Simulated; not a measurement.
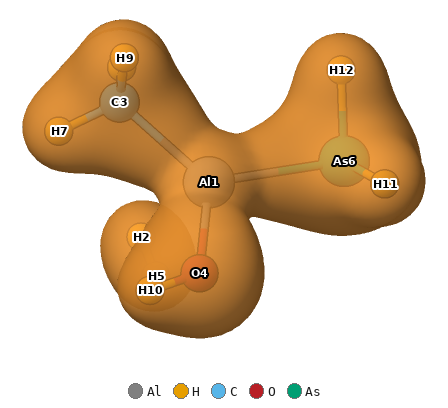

Figure 1: CH6AlAsO···H2. Isosurface of the electron density at 0.2 e/Å³ (orange), seen across its widest extent.

The product side of a reaction path; geometry: PBE0-D4/def2-TZVP.

The calculation used RKS PBE0-D4/def2-TZVPP.

The calculation's input:

```
crystal:
  periodic: [false, false, false]
  atoms:
    - {symbol: Al, position_ang: [0.024772, -0.110360, 0.425419]}
    - {symbol: H, position_ang: [-2.057512, -0.033975, -1.295021]}
    - {symbol: C, position_ang: [0.661443, 1.372911, -0.669581]}
    - {symbol: O, position_ang: [-0.913813, 0.129118, 1.826074]}
    - {symbol: H, position_ang: [-2.381180, -0.223167, -0.645575]}
    - {symbol: As, position_ang: [0.530628, -2.443935, -0.023144]}
    - {symbol: H, position_ang: [0.006100, 2.246534, -0.612123]}
    - {symbol: H, position_ang: [0.751411, 1.084267, -1.721007]}
    - {symbol: H, position_ang: [1.657781, 1.688726, -0.342366]}
    - {symbol: H, position_ang: [-1.197743, 0.989762, 2.129679]}
    - {symbol: H, position_ang: [0.985360, -2.630105, 1.417725]}
    - {symbol: H, position_ang: [1.932651, -2.069676, -0.490081]}
basis:
  gaussian: {orbitals: def2-TZVPP}
hamiltonian: {xc: pbe0, dispersion: d4}
output: {orbitals: {seedname: orbitals}}
```

Command:

```sh
dft run in.yaml --threads 8 --pin off --events-out ev --progress --plain --max-ram 19148MiB
```

Which contacts does the surface bridge?

At this value the surface falls into two separate pieces. It bridges the sampled Al–O (1.70 Å), C–Al (1.95 Å) and Al–As (2.43 Å) contacts, where the density stays above the isovalue. It is pinched off along the sampled Al···H (2.64 Å) contacts. On the grid the lowest density along these lines, outside the cores, is 0.06 e/Å³ (Al···H, 2.64 Å), 0.76 e/Å³ (Al–O, 1.70 Å), 0.63 e/Å³ (C–Al, 1.95 Å) and 0.43 e/Å³ (Al–As, 2.43 Å).

Time and hardware: the PBE0-D4/def2-TZVPP run behind this (12 atoms in its input) took 1.9 s (wall time) on 8 threads of Arm Neoverse V1. The host was shared, and the program was a development build.
